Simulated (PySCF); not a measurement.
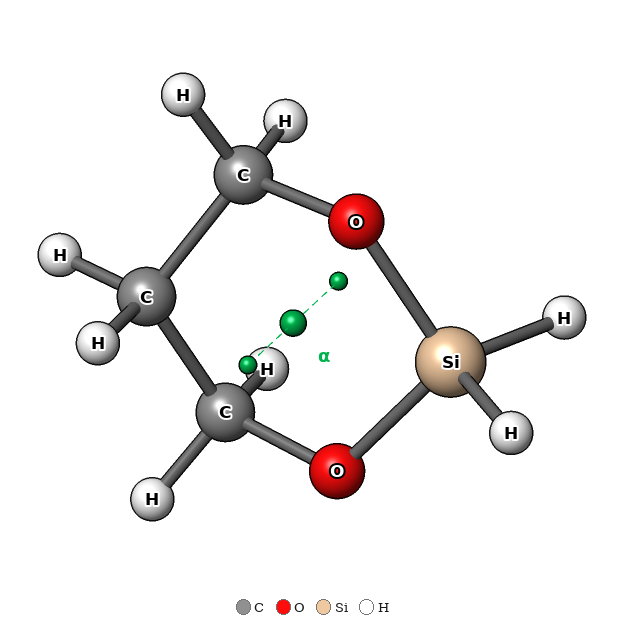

The small points mark where nucleus-independent chemical shifts (NICS) were computed: at the centre of each lettered ring and 1 Å above and below it. The geometry was computed by an optimisation with PBE0-D3(BJ)/def2-SVP. No frequency run is at hand to confirm it as a minimum. Method: GIAO PBE0/pcSseg-1 NMR shielding, non-relativistic, gas phase (PySCF 2.14.0).

Give NICS(0), NICS(1) and the out-of-plane component NICS(1)zz for each ring (means of the two sides).

```json
{"ring": "α", "members": "C3O2Si", "NICS(0)": "−1.3", "NICS(1)": "−0.7", "NICS(1)zz": "3.3"}
```

Values in ppm.

What do the values say about the ring currents?

Ring α: weak, as in a non-aromatic ring. NICS is one index among several.

Run time: the PBE0/pcSseg-1 NMR shielding run behind this (14 atoms in its input) took 13 s of wall time on one thread of AMD EPYC 9R45, with a peak memory of 0.86 GiB. The host was shared with other jobs.
